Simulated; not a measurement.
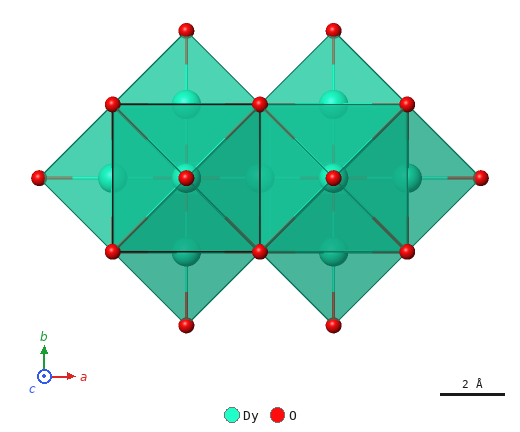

Solid Dy3O2 (a generated structure, set up in Pm-3m) (coarse preliminary run), before the relaxation. A polyhedral model of the cell of the calculation, repeated 2 × 1 × 1 with one cell outlined, seen along the c axis.

Level of theory: DFT PBE, scalar-relativistic, plane waves, PAW; 4f electrons in the core of a trivalent norm-conserving potential.

Input
```yaml
crystal:
  lattice:
    - [4.66938619, 0.0, 0.0]
    - [0.0, 4.66938619, 0.0]
    - [0.0, 0.0, 4.66938619]
  atoms:
    - { symbol: Dy, position: [0.0, 0.5, 0.5] }
    - { symbol: Dy, position: [0.5, 0.0, 0.5] }
    - { symbol: Dy, position: [0.5, 0.5, 0.0] }
    - { symbol: O, position: [0.5, 0.5, 0.5] }
    - { symbol: O, position: [0.0, 0.0, 0.0] }
basis:
  ecutwfc: 630
kpoints:
  mp_grid: { grid: [4, 4, 4] }
hamiltonian:
  xc: pbe
  pseudopotentials:
    kind: paw
    paw: { Dy: "pseudopotentials/pbe/nc/lanthanide_3plus/Dy.nc.paw" }
scf:
  occupations: { method: gaussian, width: 0.1 }
  lower_state_search: "off"
output:
  forces: true
  stress: true
  eigenvalues: true
relax:
  adjacent_minimum: "off"
  f_tol: 0.04
  max_steps: 70
  cell: { stress_tol: 0.4 }
```

Launched with:
```bash
dft run input.yaml --threads 1 --pin off --max-ram 2560MiB --backend cpu --events-out ev --progress --plain --runs-dir out
```

> Predict the outcome.

The energy falls by 10.3 meV per atom in 2 accepted moves (3 points after the start). All forces vanish by symmetry, so only the cell relaxes. The pressure goes from −3.23 to −0.29 GPa. The SCF was repeated once at an unchanged geometry on a basis and grid sized afresh for the cell, which shifted the energy by 0.4 meV per atom at most. The atoms keep their places relative to the cell (all moves are under 0.005 Å). The drawn cell changes as follows: a = b = c 4.669 → 4.599 Å (−1.5 %); the volume changes by −4.4 %. Among the contacts that change: Dy1–Dy2 3.302 → 3.252 Å, Dy1–O5 3.302 → 3.252 Å, Dy1–O4 2.335 → 2.300 Å. The space group stays Pm-3m (No. 221).

The structure at the end:

```xyz
5
Lattice="4.5993 0.0000 0.0000 0.0000 4.5993 0.0000 0.0000 0.0000 4.5993" Properties=species:S:1:pos:R:3 pbc="T T T"
Dy    4.5993    2.2997    2.2997
Dy    2.2997    4.5993    2.2997
Dy    2.2997    2.2997    4.5993
O     2.2997    2.2997    2.2997
O     4.5993    4.5993    4.5993
```

After the run, drawn alike:

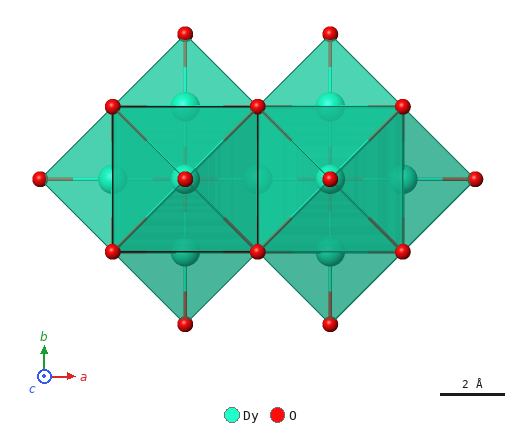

Run time: the PBE cell relaxation behind this (5 atoms in its input) took 41 s (wall time) on one thread of Intel Xeon at 2.5 GHz (Skylake/Cascade Lake), with a peak memory of 0.4 GiB. The host was shared with other jobs. The program was a development build.
